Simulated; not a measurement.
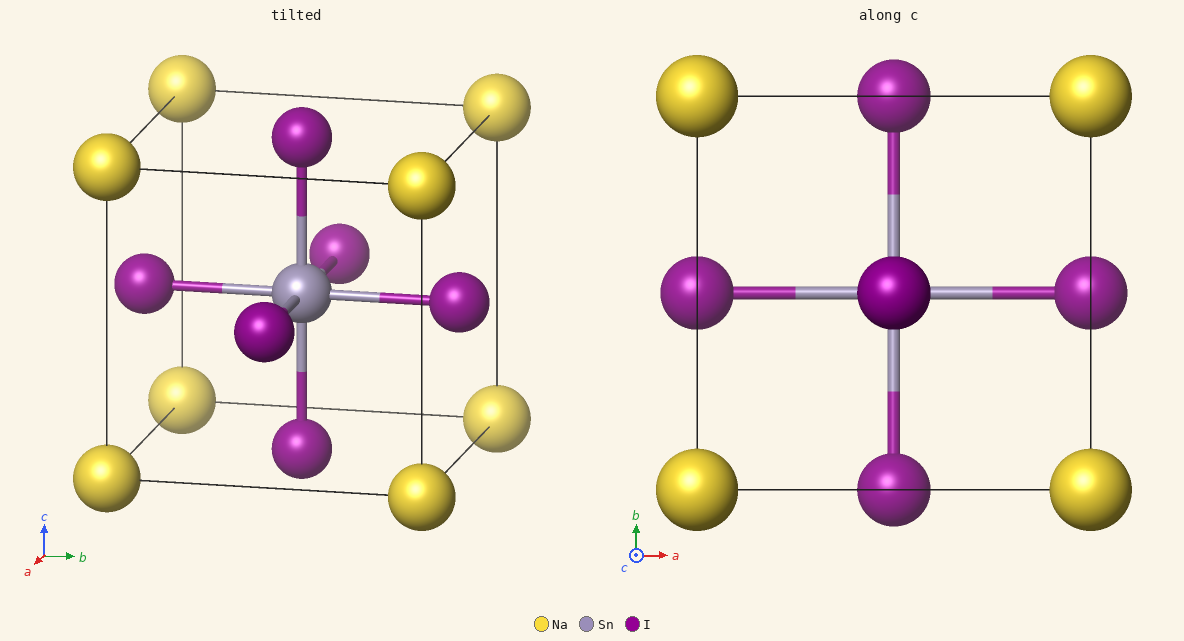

Shown here is a ball-and-stick view of the crystal, taken slightly off an axis and along the c axis. Atoms at the boundary of the unit cell (the box) are drawn once for each face, edge or corner they touch.

NaSnI3, a = 6.233 Å, b = 6.233 Å, c = 6.188 Å, α = 90.00°, β = 90.00°, γ = 90.00°. Strictly the space group is P4/mmm (No. 123, within 0.01 Å). It is a distorted form of a primitive cubic structure, space group Pm-3m (No. 221) within 0.25 Å: cubic perovskite. The cell started as a structure type filled with these elements by a generator (whether the compound takes this form wasn't checked). The cell was then strained or its atoms displaced on purpose. A calculation with the program used it as input.

This one geometry was computed with an electronic-structure code (DFT, plane waves, PAW) at three levels of theory: r2SCAN, PBE and HSE06. It was relaxed with r2SCAN and then strained.

**How does the band gap change with the level of theory?**

PBE: a gap of 0.32 eV, direct; r2SCAN: a gap of 0.44 eV, direct; HSE06: a gap of 0.78 eV, direct.

**Collect the results in a table.**

| level | cutoff (eV) | k-mesh of the run's cell | gap (eV) | pressure (GPa) |
| --- | --- | --- | --- | --- |
| r2SCAN | 500 | 4×4×4 | 0.44 | -0.1 |
| PBE | 420 | 4×4×4 | 0.32 | 0.2 |
| HSE06 | 420 | 2×2×2 | 0.78 | 1.3 |

Gaps are taken on the k-mesh, the band path or extra points of each run.

Wall time of the runs with 5 atoms in the input: PBE single point, 13 s; r2SCAN single point, 20 s; HSE06 single point, 2 min. They ran on 4 threads of Intel Xeon at 2.5 GHz (Skylake/Cascade Lake). Launch command: `dft run input.yaml --threads 4 --pin off --max-ram 4608MiB --backend cpu --events-out ev --progress --plain --runs-dir out`. Each time covers all that its run computed. The hosts were shared, and the program was a development build.
